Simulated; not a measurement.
# What YI3 (model cell, started as ReO3 type) distorts into, part 2 of 2

Which phase does YI3 (model cell, started as ReO3 type) fall into along its unstable mode, and how much energy does it gain?

DFT LDA, scalar-relativistic, plane waves, PAW; PAW set soft_1.

So far, highest frequency on the path or at a solved wavevector (cm⁻¹): step 2 (response at finite wavevector) 211. Also lowest frequency on the path (cm⁻¹): step 2 -23.5.

The structure was built from a prototype and need not be the compound's stable phase.

## 6. Relaxation from the frozen mode

Starting from the lowest point found, all atoms and the cell are let go, so that strain and other modes of the same symmetry can join in.

The input, input.yaml:

```yaml
crystal:
  lattice:
    - [5.8781450796, 5.8781450796, 0.0]
    - [5.8781450796, 0.0, 5.8781450796]
    - [5.8781450796, 0.0, -5.8781450796]
  atoms:
    - { symbol: "Y", position: [0.0, 0.0, 0.0] }
    - { symbol: "Y", position: [0.0, 0.5, 0.5] }
    - { symbol: I, position: [0.0721765222, 0.25, 0.1778234778] }
    - { symbol: I, position: [-0.0721765222, 0.75, 0.8221765222] }
    - { symbol: I, position: [0.5, 0.3221765222, 0.25] }
    - { symbol: I, position: [0.5, 0.6778234778, 0.75] }
    - { symbol: I, position: [0.0721765222, 0.1778234778, 0.6778234778] }
    - { symbol: I, position: [-0.0721765222, 0.8221765222, 0.3221765222] }
kpoints:
  mp_grid: { grid: [6, 6, 6] }
hamiltonian:
  xc: lda
  pseudopotentials: { kind: paw, paw: { folder: soft_1 }, xc_functional: pbe }
scf:
  occupations: { method: fixed }
output:
  forces: true
  stress: true
  eigenvalues: true
relax:
  adjacent_minimum: "off"
  f_tol: 0.002
  max_steps: 120
  cell: { stress_tol: 0.03 }
```

Launch:

```console
dft run input.yaml --threads 4 --pin off --max-ram 10240MiB --backend cpu --events-out ev --progress --plain --runs-dir out
```

Numbers of over 12 decimals in the logs are rounded to 6 here.

Output:

```text
[...]
Crystal: 8 atoms, lattice volume = 406.210 Å³
Basis set: ecut = 420 eV, 7823 PW (Γ)
Bands: 75, of which v1, the nominal top of the filled ones, is band 62 counted from 1 (61 counted from 0)
Symmetry: 12 space group operations
[...]
k-points: 32 of 216
[...]
SCF iter   1: F=—  HF=-51640.156953 eV  |F-HF|=—  |Δ(HF+E_count)|=         —  Δρ=3.58e-2  dr2=1.69e1  ethr=3.10e-3  ⟨swp⟩=5.0  Hψ=7562  notcnv=0  defer=283
[...]
SCF iter   9: F=-51636.742454 eV  HF=-51636.742454 eV  |F-HF|=1.47e-7  |Δ(HF+E_count)|=   1.31e-6  Δρ=3.03e-6  dr2=9.91e-8  ethr=8.06e-11  ⟨swp⟩=17.4  Hψ=13492  notcnv=0
SCF 1 converged in 9 iterations: F = -51636.742454 eV  dr2 = 9.91e-8
[...]
relax step   1: F+E_penalty+E_count = -51636.74245392 eV  Δ(F+E_penalty+E_count) = +0.000e0 eV  max|allowed force component| = 8.374e-3 eV/Å  Δτ_max = 0.0000 Å  P = -1.468 GPa  Ω = 406.210 Å³  (9 SCF iters, dr2 threshold 1.00e-7 eV, accepted)
Crystal: 8 atoms, lattice volume = 375.668 Å³
Basis set: ecut = 420 eV, 7391 PW (Γ)
[...]
iter 1 solved again at ethr=1.81e-4 eV; its pass at ethr=3.10e-3 eV (dr2=2.25e-1 eV) is discarded
[...]
SCF iter   7: F=-51636.954569 eV  HF=-51636.954568 eV  |F-HF|=1.87e-7  |Δ(HF+E_count)|=   2.27e-6  Δρ=3.39e-6  dr2=8.56e-8  ethr=6.45e-10  ⟨swp⟩=16.4  Hψ=13307  notcnv=0
SCF 2 converged in 7 iterations: F = -51636.954569 eV  dr2 = 8.56e-8
[...]
relax step   2: F+E_penalty+E_count = -51636.95456858 eV  Δ(F+E_penalty+E_count) = -2.121e-1 eV  max|allowed force component| = 9.784e-2 eV/Å  Δτ_max = 0.1172 Å  P = -0.116 GPa  Ω = 375.668 Å³  energy of the carried Pulay correction = +3.180e-3 eV  (7 SCF iters, dr2 threshold 8.00e-7 eV, accepted)
Crystal: 8 atoms, lattice volume = 359.441 Å³
Basis set: ecut = 420 eV, 6995 PW (Γ)
[...]
SCF iter   7: F=-51637.136261 eV  HF=-51637.136261 eV  |F-HF|=3.73e-8  |Δ(HF+E_count)|=   6.22e-7  Δρ=2.41e-6  dr2=4.40e-8  ethr=4.83e-10  ⟨swp⟩=16.2  Hψ=13311  notcnv=0
SCF 3 converged in 7 iterations: F = -51637.136261 eV  dr2 = 4.40e-8
relax step   3: F+E_penalty+E_count = -51637.13626058 eV  Δ(F+E_penalty+E_count) = -1.817e-1 eV  max|allowed force component| = 1.002e-1 eV/Å  Δτ_max = 0.1953 Å  P = -0.215 GPa  Ω = 359.441 Å³  energy of the carried Pulay correction = +5.050e-3 eV  (7 SCF iters, dr2 threshold 5.98e-7 eV, accepted)
[...]
relax step   4: F+E_penalty+E_count = -51637.32332354 eV  Δ(F+E_penalty+E_count) = -1.871e-1 eV  max|allowed force component| = 8.281e-2 eV/Å  Δτ_max = 0.1952 Å  P = -0.355 GPa  Ω = 341.817 Å³  energy of the carried Pulay correction = +7.248e-3 eV  (7 SCF iters, dr2 threshold 6.28e-7 eV, accepted)
[...]
relax step   5: F+E_penalty+E_count = -51637.50031050 eV  Δ(F+E_penalty+E_count) = -1.770e-1 eV  max|allowed force component| = 5.502e-2 eV/Å  Δτ_max = 0.1951 Å  P = -0.325 GPa  Ω = 322.090 Å³  energy of the carried Pulay correction = +9.944e-3 eV  (7 SCF iters, dr2 threshold 6.67e-7 eV, accepted)
[...]
relax step   6: F+E_penalty+E_count = -51637.59571691 eV  Δ(F+E_penalty+E_count) = -9.541e-2 eV  max|allowed force component| = 2.407e-2 eV/Å  Δτ_max = 0.1965 Å  P = +0.115 GPa  Ω = 300.970 Å³  energy of the carried Pulay correction = +1.315e-2 eV  (6 SCF iters, dr2 threshold 7.30e-7 eV, accepted)
[...]
relax step   7: F+E_penalty+E_count = -51637.59984959 eV  Δ(F+E_penalty+E_count) = -4.133e-3 eV  max|allowed force component| = 9.359e-3 eV/Å  Δτ_max = 0.0375 Å  P = -0.030 GPa  Ω = 305.253 Å³  energy of the carried Pulay correction = +1.247e-2 eV  (6 SCF iters, dr2 threshold 2.29e-7 eV, accepted)
[...]
relax step   8: F+E_penalty+E_count = -51637.60068805 eV  Δ(F+E_penalty+E_count) = -8.385e-4 eV  max|allowed force component| = 9.835e-4 eV/Å  Δτ_max = 0.0094 Å  P = -0.004 GPa  Ω = 304.252 Å³  energy of the carried Pulay correction = +1.263e-2 eV  (6 SCF iters, dr2 threshold 2.06e-8 eV, accepted)
[...]
SCF iter   6: F=-51637.592607 eV  HF=-51637.592607 eV  |F-HF|=2.18e-11  |Δ(HF+E_count)|=  1.46e-11  Δρ=2.54e-8  dr2=2.35e-12  ethr=1.00e-12  ⟨swp⟩=18.1  Hψ=15598  notcnv=0
SCF 9 converged in 6 iterations: F = -51637.592607 eV  dr2 = 2.35e-12
relax step   9: F+E_penalty+E_count = -51637.59260726 eV  Δ(F+E_penalty+E_count) = +8.081e-3 eV  max|allowed force component| = 1.017e-3 eV/Å  Δτ_max = 0.0000 Å  P = -0.021 GPa  Ω = 304.252 Å³  stress off target by 2.20e-2 GPa  SCF on the basis re-selected at this cell (its energy is not comparable with the rows above)  (6 SCF iters)
basis re-selected at this cell: Δ(F+E_penalty+E_count) = +8.081e-3 eV, ΔP = -0.017 GPa vs the last step (what re-selecting the basis moved, of the pressure what is left beyond the Pulay correction that the steps carried, after the strain that the cell walked since its last selection, with what the two solves' SCF thresholds leave and, on support functions, any second-order correction that the steps lacked; it is no measure of the basis error at this ecutwfc). The dense FFT grid was sized anew with the basis: this SCF ran on 54×50×54 points, the steps before it on 60×60×60, so part of this shift can come from that change (see relax.cell in the input reference). [rest of the remark cut]
SCF converged after 6 iterations
Free energy (F): -51637.592607 eV
[...]
Internal energy: -51637.592607 eV  (E = F + TS)
E sigma→0 (E₀):  -51637.592607 eV
Fermi energy:    5.802822 eV
[...]
--- Forces (eV/Å), atoms counted from 1 ---
  atom   1  Y      0.00000000     0.00000000    -0.00000000
  atom   2  Y      0.00000000    -0.00000000     0.00000000
  atom   3  I     -0.00000000     0.00101659     0.00101659
  atom   4  I      0.00000000    -0.00101659    -0.00101659
  atom   5  I      0.00101659    -0.00000000     0.00101659
  atom   6  I     -0.00101659     0.00000000    -0.00101659
  atom   7  I     -0.00101659     0.00101659     0.00000000
  atom   8  I      0.00101659    -0.00101659    -0.00000000
  max |Σ_I F_I| component: 1.02e-17 eV/Å
--- Stress (GPa, compression-positive) ---
       -0.020932       0.001061      -0.001061
        0.001061      -0.020932      -0.001061
       -0.001061      -0.001061      -0.020932
  P = ⅓ Tr σ = -0.0209 GPa (-0.209 kbar)
--- Band table (eV; the first three rows and the last of 32) ---
  k-point 0: bands = [... 58 lower, 5.2449, 5.6627, 5.6627, 5.8028, 8.2365, 8.2365, 8.2442, 8.8046, ... 9 higher]
  k-point 1: bands = [... 58 lower, 5.2540, 5.3980, 5.5667, 5.6932, 8.3052, 8.3486, 8.3701, 8.8310, ... 9 higher]
  k-point 2: bands = [... 58 lower, 5.2316, 5.2476, 5.4274, 5.4836, 8.4850, 8.5174, 8.6155, 8.8893, ... 9 higher]
  k-point 31: bands = [... 58 lower, 5.3150, 5.3150, 5.3150, 5.3150, 8.7989, 8.7989, 9.0093, 9.0093, ... 9 higher]
--- Relaxed structure (8 steps of the walk, 8 accepted, 1 SCFs on fresh bases) ---
  F+E_penalty+E_count = -51637.59260726 eV   max|allowed force component| = 1.017e-3 eV/Å   (the final SCF, on the basis selected at the relaxed cell)
  cell:  # Å, volume = 304.2519 Å³
    - [5.562164, 5.562164, -0.430854]
    - [5.131310, -5.551115123125783e-17, 5.131310]
    - [5.562164, 0.430854, -5.562164]
  atoms:
    - { symbol: Y, position: [-1.1804563871668532e-18, 2.9511409679171243e-19, -1.475570483958566e-18] }
    - { symbol: Y, position: [6.505213034913027e-19, 0.500000, 0.500000] }
    - { symbol: I, position: [0.176976, 0.250000, 0.073024] }
    - { symbol: I, position: [-0.176976, 0.75, 0.926976] }
    - { symbol: I, position: [0.5, 0.426976, 0.250000] }
    - { symbol: I, position: [0.500000, 0.573024, 0.750000] }
    - { symbol: I, position: [0.176976, 0.073024, 0.573024] }
    - { symbol: I, position: [-0.176976, 0.926976, 0.426976] }
```

The job ended after 2.2 min (4 threads of Arm Neoverse V2, shared host; peak memory 1.3 GiB; 8.6 min of CPU time).

Relaxation path:

| step | energy less that of the first step (eV) | largest force component (eV/Å) | pressure (GPa) | volume (Å³) |
| --- | --- | --- | --- | --- |
| 1 | 0.0000 | 0.0084 | -1.47 | 406.21 |
| 2 | -0.2121 | 0.0978 | -0.12 | 375.67 |
| 3 | -0.3938 | 0.1002 | -0.22 | 359.44 |
| 4 | -0.5809 | 0.0828 | -0.35 | 341.82 |
| 5 | -0.7579 | 0.0550 | -0.32 | 322.09 |
| 6 | -0.8533 | 0.0241 | 0.12 | 300.97 |
| 7 | -0.8574 | 0.0094 | -0.03 | 305.25 |
| 8 | -0.8582 | 0.0010 | 0.00 | 304.25 |
| 9* | -0.8502 | 0.0010 | -0.02 | 304.25 |

Relaxation steps marked * repeat the geometry before them on a plane-wave basis chosen anew for their cell, so energy and pressure can jump there.

The run keeps the 12 symmetry operations that it works with, so distortions that break them were not tested.

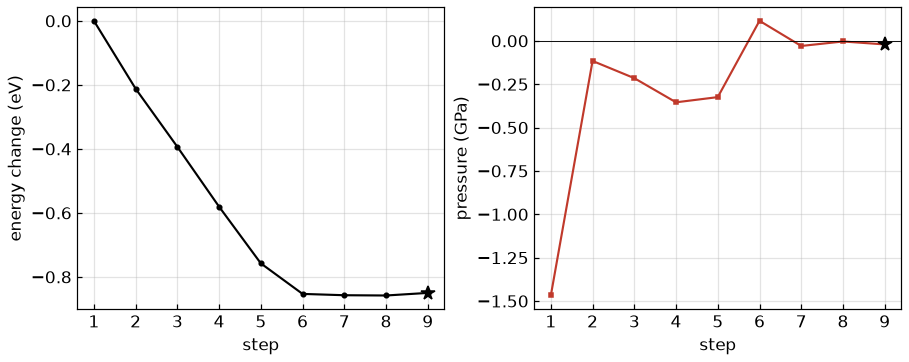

Energy and pressure along the relaxation. Stars mark steps on a basis chosen anew.

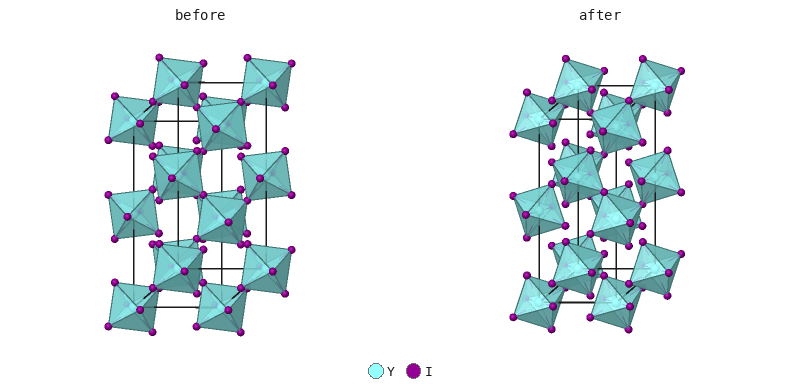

Before and after, at one scale.

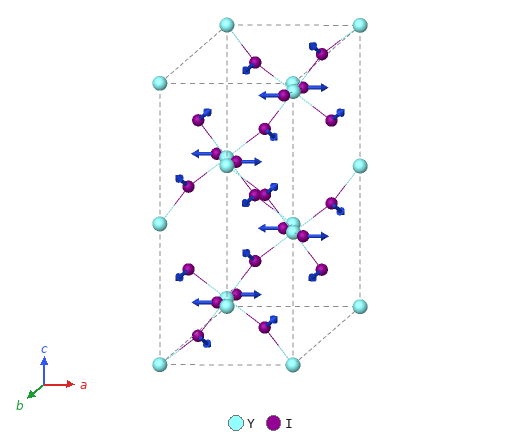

Displacements in the relaxation, exaggerated, measured against the changing cell; the longest in the cell stands for 0.76 Å. Bonds to atoms that aren't drawn are left out. Some periodic images of atoms are drawn too.

| cell as run | before | after | change |
| --- | --- | --- | --- |
| a (Å) | 8.313 | 7.878 | -5.2 % |
| b (Å) | 8.313 | 7.257 | -12.7 % |
| c (Å) | 8.313 | 7.878 | -5.2 % |
| β (°) | 60.00 | 54.85 | -8.6 % |
| γ (°) | 60.00 | 62.58 | +4.3 % |
| volume (Å³/atom) | 50.78 | 38.03 | -25.1 % |

The atoms that moved most (Å, as changes of fractional coordinates times the final cell):

| atom | dx | dy | dz | length |
| --- | --- | --- | --- | --- |
| I5 | 0.538 | 0.000 | 0.538 | 0.761 |
| I6 | -0.538 | 0.000 | -0.538 | 0.761 |
| I3 | 0.000 | 0.538 | 0.538 | 0.761 |
| I4 | 0.000 | -0.538 | -0.538 | 0.761 |
| I7 | -0.538 | 0.538 | 0.000 | 0.761 |
| I8 | 0.538 | -0.538 | 0.000 | 0.761 |

Numbers from this step:

```yaml
pressure: -0.02093 GPa
gap_on_the_k_mesh: 2.181 eV
volume_per_atom: 38.03 Å³
```

The distorted start has space group R-3c; the relaxation ends in R-3c.

## 7. The new phase in its own primitive cell

The relaxed structure is symmetrised, reduced to its primitive cell and relaxed tightly, as its phonons need.

input.yaml, the sections that differ from step 6:

```yaml
crystal:
  lattice:
    - [3.6283842008, 2.0948485951, 6.6713873566]
    - [-3.6283842008, 2.0948485951, 6.6713873566]
    - [0.0, -4.1896971901, 6.6713873566]
  atoms:
    - { symbol: "Y", position: [0.0, 0.0, 0.0] }
    - { symbol: "Y", position: [0.5, 0.5, 0.5] }
    - { symbol: I, position: [0.25, 0.9269759584, 0.5730240416] }
    - { symbol: I, position: [0.75, 0.0730240416, 0.4269759584] }
    - { symbol: I, position: [0.4269759584, 0.75, 0.0730240416] }
    - { symbol: I, position: [0.5730240416, 0.25, 0.9269759584] }
    - { symbol: I, position: [0.0730240416, 0.4269759584, 0.75] }
    - { symbol: I, position: [0.9269759584, 0.5730240416, 0.25] }
relax:
  adjacent_minimum: "off"
  f_tol: 0.001
  max_steps: 60
  cell: { stress_tol: 0.01 }
# kpoints, hamiltonian, scf, output: as in step 6
```

Output:

```text
[...]
Crystal: 8 atoms, lattice volume = 304.252 Å³
Basis set: ecut = 420 eV, 5903 PW (Γ)
Bands: 75, of which v1, the nominal top of the filled ones, is band 62 counted from 1 (61 counted from 0)
Symmetry: 12 space group operations
[...]
k-points: 32 of 216
[...]
- [0, -4.187675, 6.669717]
  atoms:
    - { symbol: Y, position: [0, 0, 0] }
    - { symbol: Y, position: [0.500000, 0.500000, 0.500000] }
    - { symbol: I, position: [0.250000, 0.927279, 0.572721] }
    - { symbol: I, position: [0.75, 0.072721, 0.427279] }
    - { symbol: I, position: [0.427279, 0.750000, 0.072721] }
    - { symbol: I, position: [0.572721, 0.250000, 0.927279] }
    - { symbol: I, position: [0.072721, 0.427279, 0.750000] }
    - { symbol: I, position: [0.927279, 0.572721, 0.250000] }
[key lines of the parts left out:]
SCF converged after 7 iterations
Free energy (F): -51637.592635 eV
Fermi energy:    5.820184 eV
P = ⅓ Tr σ = -0.0005 GPa (-0.005 kbar)
```

The job ended after 49 s (4 threads; peak memory 1.1 GiB).

Little changed from the start: no atom moved by 0.005 Å and no cell edge by 0.1 %.

This step gave:

| Property | Result |
| --- | --- |
| pressure | -4.88e-4 GPa |
| gap on the k-mesh | 2.177 eV |
| volume per atom | 37.99 Å³ |
| direct gap on mesh | 2.433 eV |

The largest force component left is 0.099 meV/Å and the pressure is 0.000 GPa, within the tolerances set. The cell now holds 37.99 Å³/atom.

## 8. Summary of results

```yaml
unstable_mode_of_the_parent: q = (-0.5, -0.5, -0.5), 23i cm⁻¹
depth_at_the_lowest_point_sampled: 17.7 meV/atom
largest_atomic_shift_at_that_point: 0.6 Å
space_group_reached_within_0p01_a: R-3c
energy_gained_over_the_parent_first_relaxation_on_the_mesh_of_the_frozen_mode: 124 meV/atom
volume_per_atom_phase_reached: 38.0 Å³
gap_on_the_k_mesh_phase_reached: 2.18 eV
```

Along this mode the structure falls into R-3c, 124 meV/atom below the parent. At the parent's cell the well is 17.75 meV/atom deep on the steps tried, with its lowest point at a shift of 0.6 Å. That is the last step tried, so the steps alone don't bracket the bottom of the well. Relaxing atoms and cell changes the gain by +106.27 meV/atom against the lowest step (energies at zero smearing). Most of the total comes from this relaxation. The modes of the phase reached were not computed on this path. Of the 4 patterns followed to their end from this parent, this one reaches the lowest energy. Each path keeps the symmetry of its pattern, so a lower phase may lie along a pattern not tried. Spin-orbit coupling is left out, which can matter for the heavy elements here. The PAW files were made for PBE and serve the other functionals too. The starting cell was built on a prototype and not taken from a measurement, so the phase need not exist.

[Logs are printed without paths, hosts, clocks, repeated set-up lines and the standing remarks that a program may print on its own settings, such as how far it seeks lower states.]

[Hosts, paths, dates, database ids (printed as entryN), source tags and the programs' standing remarks are cut or masked in the printed files.]
